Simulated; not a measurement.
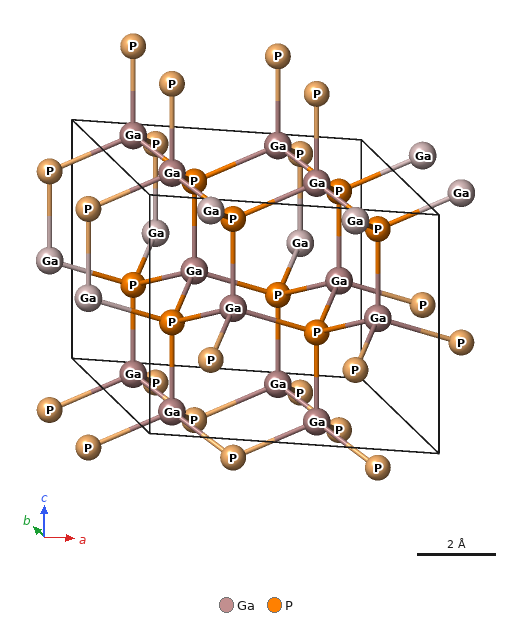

Fig. 1: The input geometry (ball-and-stick view of the cell of the calculation, seen slightly off an axis; neighbours outside the cell are drawn fainter). An atom can appear more than once, as a periodic image. Near neighbours in the periodic cell (some may lie outside the picture): Ga has 4 P at 2.36 to 2.37 Å; P has 4 Ga at 2.36 to 2.37 Å.

# GaP: molecular dynamics (part 1 of 3)

System: GaP (P6₃mc, 16 atoms in the cell).
Method: DFT, PBE, plane waves, PAW, no spin polarisation.

The structure was built on a prototype by a generator. The geometry comes from this level: r2SCAN. It belongs to a series of runs on one base structure; here: nve at 800 K.

### The input
```yaml
crystal:
  lattice:
    - [7.6842283582, 1.0e-10, 0.0]
    - [-3.8421141791, 6.6547369666, 0.0]
    - [0.0, 0.0, 6.3369870885]
  atoms:
    - { symbol: Ga, position: [0.1666666667, 0.3333333333, 0.0005908128] }
    - { symbol: Ga, position: [0.3333333333, 0.1666666667, 0.5005908128] }
    - { symbol: P, position: [0.1666666667, 0.3333333333, 0.3744091872] }
    - { symbol: P, position: [0.3333333333, 0.1666666667, 0.8744091872] }
    - { symbol: Ga, position: [0.1666666667, 0.8333333333, 0.0005908128] }
    - { symbol: Ga, position: [0.3333333333, 0.6666666667, 0.5005908128] }
    - { symbol: P, position: [0.1666666667, 0.8333333333, 0.3744091872] }
    - { symbol: P, position: [0.3333333333, 0.6666666667, 0.8744091872] }
    - { symbol: Ga, position: [0.6666666667, 0.3333333333, 0.0005908128] }
    - { symbol: Ga, position: [0.8333333333, 0.1666666667, 0.5005908128] }
    - { symbol: P, position: [0.6666666667, 0.3333333333, 0.3744091872] }
    - { symbol: P, position: [0.8333333333, 0.1666666667, 0.8744091872] }
    - { symbol: Ga, position: [0.6666666667, 0.8333333333, 0.0005908128] }
    - { symbol: Ga, position: [0.8333333333, 0.6666666667, 0.5005908128] }
    - { symbol: P, position: [0.6666666667, 0.8333333333, 0.3744091872] }
    - { symbol: P, position: [0.8333333333, 0.6666666667, 0.8744091872] }
kpoints:
  mp_grid: { grid: [3, 3, 2] }
hamiltonian:
  xc: pbe
scf:
  occupations: { method: fermi_dirac, width: 0.069 }
md:
  ensemble: nve
  temperature: 800
  timestep: 3.0
  n_steps: 20
  initial_velocities: maxwell_boltzmann
  seed: 9173
```

Run on 4 threads of Arm Neoverse V1, 112 GiB of memory available, shared host.

Command:
```bash
dft run input.yaml --threads 4 --pin off --max-ram 3686MiB --backend cpu --events-out ev --progress --plain --runs-dir out
```

### What the program printed
```
Warning: md: disabling space-group detection — thermal motion breaks the input geometry's symmetry, so no spatial operation reduces the k-mesh or symmetrises the density; time reversal is kept, so that k and −k are solved as one point where they differ and the mesh holds both, and exact exchange and, on two spinor components, a DFT+U term hold to it where the run has them: on two components no moment then forms, and a state that bears one, which a typed moment (crystal.atoms[].spin; refused beside efield: under a hybrid functional) reaches, can lie lower, under hf by electronvolts; crystal.symmetry.detect: false (a key that needs symmetry detection or time reversal refuses this as the deck is read) with time_reversal: false beside it drops time reversal too
Engine: dft, aarch64-unknown-linux-gnu
Pseudopotentials: kind: paw
Pseudopotential: Ga, paw, valence charge 13, recommended cutoff 420 eV (normal), Ga.paw
Pseudopotential: P, paw, valence charge 5, recommended cutoff 420 eV (normal), P.paw
Functional definition: PBE
  parameter kappa = 0.804
  parameter beta = 0.06672455060314922
  exchange = pbe_x(kappa = kappa, mu = beta*pi^2/3)
  correlation = pbe_c(beta = beta)
Crystal: 16 atoms, lattice volume = 324.051 Å³
Basis set: ecut = 420 eV, 6339 PW (Γ), exchange–correlation on 108×108×90 points (8 copies of the dense FFT grid, shifted against one another)
Bands: 88, of which v1, the nominal top of the filled ones, is band 72 counted from 1 (71 counted from 0)
Symmetry: 1 space group operations
k-points: 10 of 18 (time reversal used)
Non-local potential: Ga, projectors of the file, l = 0: 2, l = 1: 2, l = 2: 3, l = 3: 1
Non-local potential: P, projectors of the file, l = 0: 2, l = 1: 2, l = 2: 2
PAW form: soft (Blöchl's): semilocal exchange-correlation on the pseudo side does not see the compensation charge
PAW one-centre angular grid: Ga, 590 points (default); XC on 64 Gauss nodes
PAW one-centre angular grid: P, 110 points (default); XC on 64 Gauss nodes
Initial density: superposition of atomic densities (neutral atoms: chi_scale 0, normalization atom), corrected by the library's trained network
Initial wavefunctions: pseudopotential atomic-orbital guess
Functional: x = pbe(κ = 0.804, μ = 0.2195149727645171), c = pbe(β = 0.06672455060314922)
SCF iter   1: F=—  HF=-36316.263708 eV  |F-HF|=—  |Δ(HF+E_count)|=         —  Δρ=1.50e-3  dr2=1.01e-2  ethr=1.77e-3  ⟨swp⟩=7.4  Hψ=3732  notcnv=0  defer=3
preconditioner: auto → Resta (q_TF=auto, 2.383 Å⁻¹)  ε∞=4.2  [insulator: Δε(μ)=1.361 eV  Ē_g=13.871 eV  σ=0.069 eV  W_gap=1.00  n_scr=70 (ndim 8)  ℏωp=24.8 eV  f_vac=0.022  D(μ)=0.00/eV (n_scr^D=0)  ε∞_Penn≈4.2]
SCF iter   2: F=—  HF=-36316.247309 eV  |F-HF|=—  |Δ(HF+E_count)|=   1.64e-2  Δρ=1.02e-3  dr2=2.45e-3  ethr=7.01e-6  ⟨swp⟩=3.0  Hψ=1907  notcnv=0  defer=7
SCF iter   3: F=—  HF=-36316.246546 eV  |F-HF|=—  |Δ(HF+E_count)|=   7.63e-4  Δρ=4.45e-4  dr2=7.54e-4  ethr=1.70e-6  ⟨swp⟩=2.0  Hψ=1295  notcnv=0  defer=7
SCF iter   4: F=—  HF=-36316.246834 eV  |F-HF|=—  |Δ(HF+E_count)|=   2.88e-4  Δρ=1.41e-4  dr2=7.47e-5  ethr=5.24e-7  ⟨swp⟩=2.1  Hψ=1224  notcnv=0  defer=7
SCF iter   5: F=—  HF=-36316.246909 eV  |F-HF|=—  |Δ(HF+E_count)|=   7.51e-5  Δρ=4.13e-5  dr2=6.62e-6  ethr=5.19e-8  ⟨swp⟩=2.0  Hψ=1546  notcnv=0  defer=7
SCF iter   6: F=—  HF=-36316.246886 eV  |F-HF|=—  |Δ(HF+E_count)|=   2.37e-5  Δρ=1.06e-5  dr2=2.12e-7  ethr=4.60e-9  ⟨swp⟩=2.9  Hψ=1763  notcnv=0  defer=7
SCF iter   7: F=-36316.246886 eV  HF=-36316.246886 eV  |F-HF|=2.44e-9  |Δ(HF+E_count)|=   9.37e-8  Δρ=1.72e-6  dr2=1.18e-8  ethr=1.11e-11  ⟨swp⟩=3.8  Hψ=3613  notcnv=0
SCF 1 converged in 7 iterations: F = -36316.246886 eV  dr2 = 1.18e-8
  greatest PAW one-centre occupation: 0.994 electrons in one spin orbital (limit 2), on the Ga atom at site 8 (counted from 0), in its partial waves of l = 2
md step     0: t =     0.00 fs  T =   800.0 K  F+E_penalty+E_count = -36316.24688559 eV  E_kin = 1.551120 eV  conserved = -36314.69576561 eV  (7 SCF iters)
Initial density: handed on by an earlier stage of this run
Initial wavefunctions: those handed on with the density
iter 1 solved again at ethr=5.39e-6 eV; its pass at ethr=3.10e-3 eV (dr2=7.76e-3 eV) is discarded
SCF iter   1: F=—  HF=-36316.210001 eV  |F-HF|=—  |Δ(HF+E_count)|=         —  Δρ=1.89e-3  dr2=8.03e-3  ethr=5.39e-6  ⟨swp⟩=2.7  Hψ=5060  notcnv=0
preconditioner: auto → Resta (q_TF=auto, 2.383 Å⁻¹)  ε∞=4.2  [insulator: Δε(μ)=1.348 eV  Ē_g=13.860 eV  σ=0.069 eV  W_gap=1.00  n_scr=70 (ndim 8)  ℏωp=24.8 eV  f_vac=0.021  D(μ)=0.00/eV (n_scr^D=0)  ε∞_Penn≈4.2]
SCF iter   2: F=—  HF=-36316.208896 eV  |F-HF|=—  |Δ(HF+E_count)|=   1.10e-3  Δρ=1.00e-3  dr2=2.03e-3  ethr=5.39e-6  ⟨swp⟩=1.0  Hψ=880  notcnv=0
SCF iter   3: F=—  HF=-36316.208765 eV  |F-HF|=—  |Δ(HF+E_count)|=   1.31e-4  Δρ=1.29e-4  dr2=4.39e-5  ethr=1.41e-6  ⟨swp⟩=3.0  Hψ=1600  notcnv=0
SCF iter   4: F=—  HF=-36316.208793 eV  |F-HF|=—  |Δ(HF+E_count)|=   2.76e-5  Δρ=6.92e-5  dr2=1.15e-5  ethr=3.05e-8  ⟨swp⟩=2.0  Hψ=1600  notcnv=0
SCF iter   5: F=—  HF=-36316.208746 eV  |F-HF|=—  |Δ(HF+E_count)|=   4.64e-5  Δρ=1.59e-5  dr2=9.36e-7  ethr=7.96e-9  ⟨swp⟩=2.0  Hψ=1600  notcnv=0
SCF iter   6: F=—  HF=-36316.208747 eV  |F-HF|=—  |Δ(HF+E_count)|=   4.59e-7  Δρ=5.89e-6  dr2=1.40e-7  ethr=6.50e-10  ⟨swp⟩=2.0  Hψ=1601  notcnv=0
SCF iter   7: F=-36316.208747 eV  HF=-36316.208747 eV  |F-HF|=4.23e-9  |Δ(HF+E_count)|=   1.40e-7  Δρ=1.25e-6  dr2=8.23e-9  ethr=1.11e-11  ⟨swp⟩=3.6  Hψ=3513  notcnv=0
SCF 2 converged in 7 iterations: F = -36316.208747 eV  dr2 = 8.23e-9
  greatest PAW one-centre occupation: 0.994 electrons in one spin orbital (limit 2), on the Ga atom at site 4 (counted from 0), in its partial waves of l = 2
md step     1: t =     3.00 fs  T =   780.5 K  F+E_penalty+E_count = -36316.20874696 eV  E_kin = 1.513264 eV  conserved = -36314.69548273 eV  (7 SCF iters)
[... from here on the SCF iterations and repeated set-up lines of each step are left out, up to the last step ...]
SCF 3 converged in 7 iterations: F = -36316.099615 eV  dr2 = 8.51e-9
md step     2: t =     6.00 fs  T =   724.7 K  F+E_penalty+E_count = -36316.09961494 eV  E_kin = 1.405149 eV  conserved = -36314.69446583 eV  (7 SCF iters)
SCF 4 converged in 7 iterations: F = -36315.936019 eV  dr2 = 8.45e-9
md step     3: t =     9.00 fs  T =   641.2 K  F+E_penalty+E_count = -36315.93601889 eV  E_kin = 1.243193 eV  conserved = -36314.69282559 eV  (7 SCF iters)
SCF 5 converged in 7 iterations: F = -36315.744188 eV  dr2 = 7.00e-9
md step     4: t =    12.00 fs  T =   543.3 K  F+E_penalty+E_count = -36315.74418838 eV  E_kin = 1.053367 eV  conserved = -36314.69082165 eV  (7 SCF iters)
SCF 6 converged in 5 iterations: F = -36315.555840 eV  dr2 = 3.34e-9
md step     5: t =    15.00 fs  T =   447.2 K  F+E_penalty+E_count = -36315.55583995 eV  E_kin = 0.866985 eV  conserved = -36314.68885451 eV  (5 SCF iters)
SCF 7 converged in 3 iterations: F = -36315.401885 eV  dr2 = 8.73e-9
md step     6: t =    18.00 fs  T =   368.5 K  F+E_penalty+E_count = -36315.40188503 eV  E_kin = 0.714505 eV  conserved = -36314.68737957 eV  (3 SCF iters)
SCF 8 converged in 3 iterations: F = -36315.305425 eV  dr2 = 5.20e-9
md step     7: t =    21.00 fs  T =   319.1 K  F+E_penalty+E_count = -36315.30542539 eV  E_kin = 0.618675 eV  conserved = -36314.68675036 eV  (3 SCF iters)
SCF 9 converged in 4 iterations: F = -36315.276366 eV  dr2 = 2.83e-9
md step     8: t =    24.00 fs  T =   303.9 K  F+E_penalty+E_count = -36315.27636573 eV  E_kin = 0.589295 eV  conserved = -36314.68707107 eV  (4 SCF iters)
SCF 10 converged in 3 iterations: F = -36315.309785 eV  dr2 = 7.72e-9
md step     9: t =    27.00 fs  T =   320.6 K  F+E_penalty+E_count = -36315.30978535 eV  E_kin = 0.621625 eV  conserved = -36314.68816034 eV  (3 SCF iters)
SCF 11 converged in 7 iterations: F = -36315.388614 eV  dr2 = 5.47e-9
md step    10: t =    30.00 fs  T =   360.5 K  F+E_penalty+E_count = -36315.38861353 eV  E_kin = 0.698963 eV  conserved = -36314.68965026 eV  (7 SCF iters)
SCF 12 converged in 4 iterations: F = -36315.489183 eV  dr2 = 1.07e-8
md step    11: t =    33.00 fs  T =   411.6 K  F+E_penalty+E_count = -36315.48918347 eV  E_kin = 0.798034 eV  conserved = -36314.69114953 eV  (4 SCF iters)
SCF 13 converged in 4 iterations: F = -36315.587283 eV  dr2 = 3.98e-9
md step    12: t =    36.00 fs  T =   461.6 K  F+E_penalty+E_count = -36315.58728289 eV  E_kin = 0.894914 eV  conserved = -36314.69236840 eV  (4 SCF iters)
SCF 14 converged in 3 iterations: F = -36315.662790 eV  dr2 = 1.31e-8
md step    13: t =    39.00 fs  T =   500.1 K  F+E_penalty+E_count = -36315.66279030 eV  E_kin = 0.969628 eV  conserved = -36314.69316214 eV  (3 SCF iters)
SCF 15 converged in 3 iterations: F = -36315.702158 eV  dr2 = 9.78e-9
md step    14: t =    42.00 fs  T =   520.2 K  F+E_penalty+E_count = -36315.70215794 eV  E_kin = 1.008649 eV  conserved = -36314.69350890 eV  (3 SCF iters)
SCF 16 converged in 4 iterations: F = -36315.698993 eV  dr2 = 3.10e-9
md step    15: t =    45.00 fs  T =   518.6 K  F+E_penalty+E_count = -36315.69899259 eV  E_kin = 1.005532 eV  conserved = -36314.69346056 eV  (4 SCF iters)
SCF 17 converged in 3 iterations: F = -36315.653421 eV  dr2 = 1.55e-8
md step    16: t =    48.00 fs  T =   495.3 K  F+E_penalty+E_count = -36315.65342097 eV  E_kin = 0.960324 eV  conserved = -36314.69309669 eV  (3 SCF iters)
SCF 18 converged in 4 iterations: F = -36315.570918 eV  dr2 = 8.06e-9
md step    17: t =    51.00 fs  T =   453.1 K  F+E_penalty+E_count = -36315.57091814 eV  E_kin = 0.878422 eV  conserved = -36314.69249598 eV  (4 SCF iters)
SCF 19 converged in 3 iterations: F = -36315.461054 eV  dr2 = 1.42e-8
md step    18: t =    54.00 fs  T =   396.8 K  F+E_penalty+E_count = -36315.46105355 eV  E_kin = 0.769327 eV  conserved = -36314.69172697 eV  (3 SCF iters)
SCF 20 converged in 4 iterations: F = -36315.336332 eV  dr2 = 2.86e-9
md step    19: t =    57.00 fs  T =   332.9 K  F+E_penalty+E_count = -36315.33633185 eV  E_kin = 0.645479 eV  conserved = -36314.69085311 eV  (4 SCF iters)
iter 1 solved again at ethr=2.59e-6 eV; its pass at ethr=3.10e-3 eV (dr2=3.72e-3 eV) is discarded
SCF iter   1: F=—  HF=-36315.211782 eV  |F-HF|=—  |Δ(HF+E_count)|=         —  Δρ=1.20e-3  dr2=3.71e-3  ethr=2.59e-6  ⟨swp⟩=2.5  Hψ=5030  notcnv=0
preconditioner: auto → Resta (q_TF=auto, 2.383 Å⁻¹)  ε∞=4.2  [insulator: Δε(μ)=1.303 eV  Ē_g=13.810 eV  σ=0.069 eV  W_gap=1.00  n_scr=70 (ndim 8)  ℏωp=24.8 eV  f_vac=0.018  D(μ)=0.00/eV (n_scr^D=0)  ε∞_Penn≈4.2]
SCF iter   2: F=—  HF=-36315.211190 eV  |F-HF|=—  |Δ(HF+E_count)|=   5.92e-4  Δρ=6.29e-4  dr2=9.18e-4  ethr=2.58e-6  ⟨swp⟩=1.2  Hψ=898  notcnv=0
SCF iter   3: F=—  HF=-36315.211112 eV  |F-HF|=—  |Δ(HF+E_count)|=   7.72e-5  Δρ=9.34e-5  dr2=2.35e-5  ethr=6.38e-7  ⟨swp⟩=2.4  Hψ=1561  notcnv=0
SCF iter   4: F=—  HF=-36315.211113 eV  |F-HF|=—  |Δ(HF+E_count)|=   2.53e-7  Δρ=5.42e-5  dr2=6.98e-6  ethr=1.63e-8  ⟨swp⟩=2.0  Hψ=1629  notcnv=0
SCF iter   5: F=—  HF=-36315.211070 eV  |F-HF|=—  |Δ(HF+E_count)|=   4.23e-5  Δρ=1.04e-5  dr2=4.69e-7  ethr=4.85e-9  ⟨swp⟩=2.0  Hψ=1614  notcnv=0
SCF iter   6: F=—  HF=-36315.211071 eV  |F-HF|=—  |Δ(HF+E_count)|=   2.63e-7  Δρ=3.89e-6  dr2=6.46e-8  ethr=3.25e-10  ⟨swp⟩=2.0  Hψ=1567  notcnv=0
SCF iter   7: F=-36315.211071 eV  HF=-36315.211071 eV  |F-HF|=1.44e-9  |Δ(HF+E_count)|=   6.09e-8  Δρ=1.08e-6  dr2=5.13e-9  ethr=1.11e-11  ⟨swp⟩=5.0  Hψ=3258  notcnv=0
SCF 21 converged in 7 iterations: F = -36315.211071 eV  dr2 = 5.13e-9
md step    20: t =    60.00 fs  T =   268.8 K  F+E_penalty+E_count = -36315.21107076 eV  E_kin = 0.521125 eV  conserved = -36314.68994555 eV  (7 SCF iters)
```

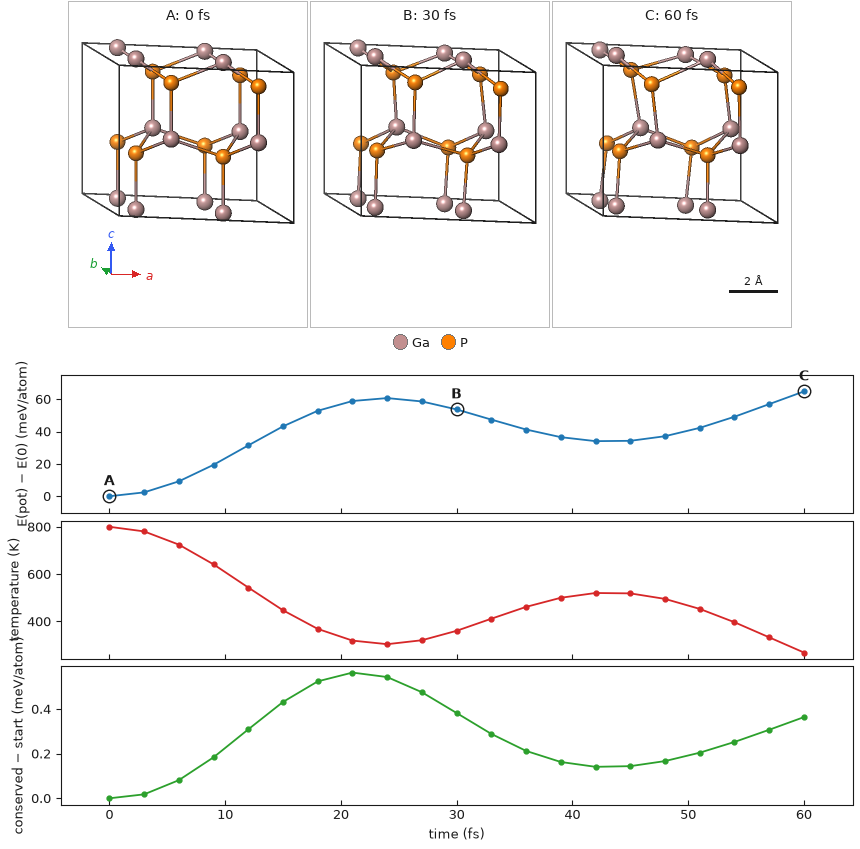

Fig. 2: Frames of the molecular dynamics (ball-and-stick, simulation cell, seen slightly off an axis) above the curves, on which the letters mark them. The trajectory kept here has 21 frames over 60 fs. The temperature starts at 800 K, ranges from 269 to 800 K and averages 429 K over the second half. The potential energy ends 64.7 meV/atom above its first value. The conserved quantity stays within 0.56 meV/atom. With the common drift removed, the root-mean-square displacement is 0.19 Å, and Ga14 has moved furthest (0.32 Å).

```
SCF converged after 7 iterations
Free energy (F): -36315.211071 eV
Harris-Foulkes:  -36315.211071 eV  (|F-HF|=1.44e-9)
Internal energy: -36315.211047 eV  (E = F + TS)
E sigma→0 (E₀):  -36315.211059 eV
Entropy (-TS):   -0.000024 eV (-0.002 meV/atom)
Fermi energy:    7.864907 eV
--- Per-component energies (eV) ---
  E_band       = -468.700758
  E_kinetic    = 1489.845794
  E_local      = -17654.861813  (includes V_loc(G=0)·N_el)
  E_nonlocal   = 3670.603905
  E_hartree    = 8164.211014
  E_xc         = -1045.845219
  E_vxc        = -951.665057  (∫ρ·V_xc dr)
  E_paw        = -20466.454345  (= ΣΔE_a)
  E_vpaw       = -3351.041905  (= ΣTr[D̂ρ^β])
  E_aug_tail   = -0.000885  (compensation charges beyond the density's cutoff)
  E_ewald      = -10472.709499
  E_smearing   = -0.000024  (= −TS)
  E_closure    = -0.000000  (closes the sum)
  Σ components = -36315.211071   (vs F -36315.211071, Δ=0.00e0)
```

Cost: the PBE dynamics run behind this (16 atoms in its input) took 2.4 min of wall time on 4 threads of Arm Neoverse V1. The machine was shared, so the time is rough. The program was a development build.
